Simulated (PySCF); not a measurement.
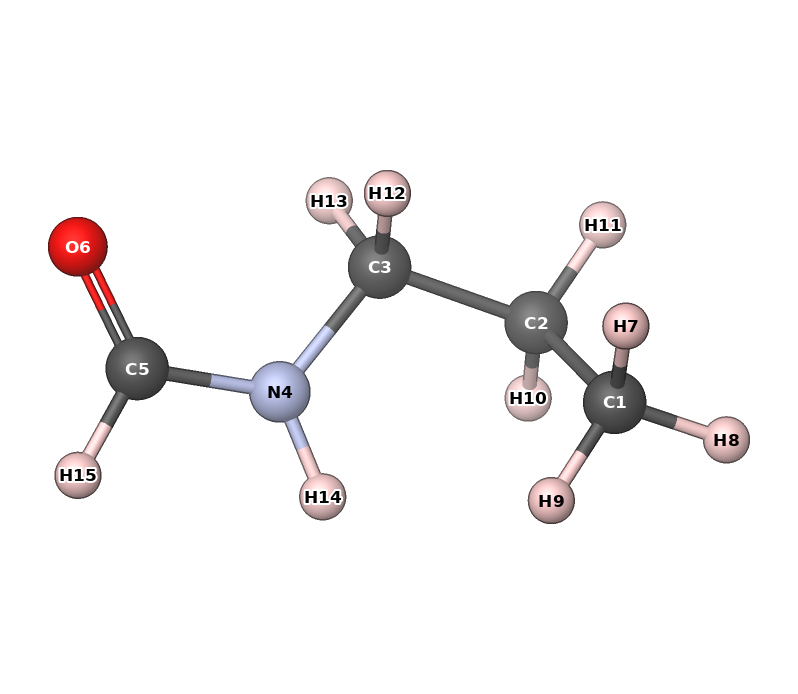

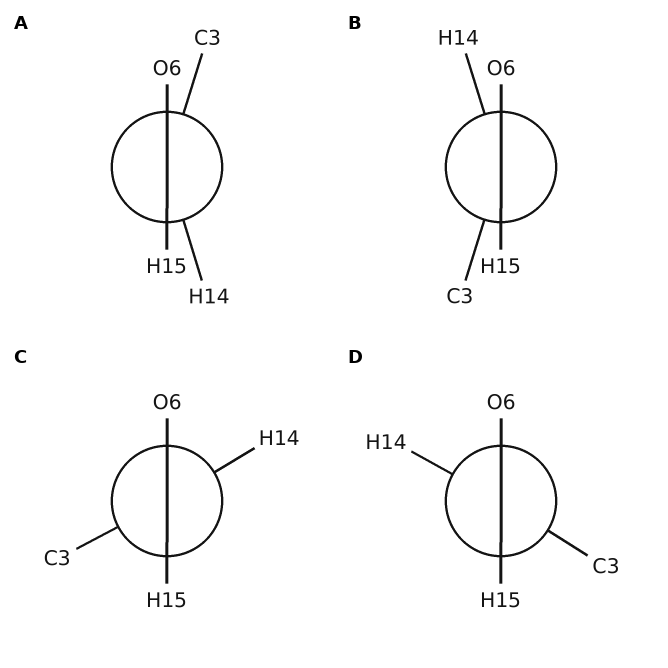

Depth is shown by fading: the farther an atom, the more it takes the colour of the background. Bonds that would overlap in a projection are set slightly apart. Geometry: an image of a reaction path computed with GFN2-xTB, not a minimum.

Which Newman projection shows the view along C5–N4, with C5 in front?

A. The torsion angle O6–C5–N4–C3 is 2°, synperiplanar (eclipsed).

Cost: the PBE0/pcSseg-1 NMR shielding run behind this (15 atoms in its input) needed 39 s (wall time) on one thread (processor not recorded).
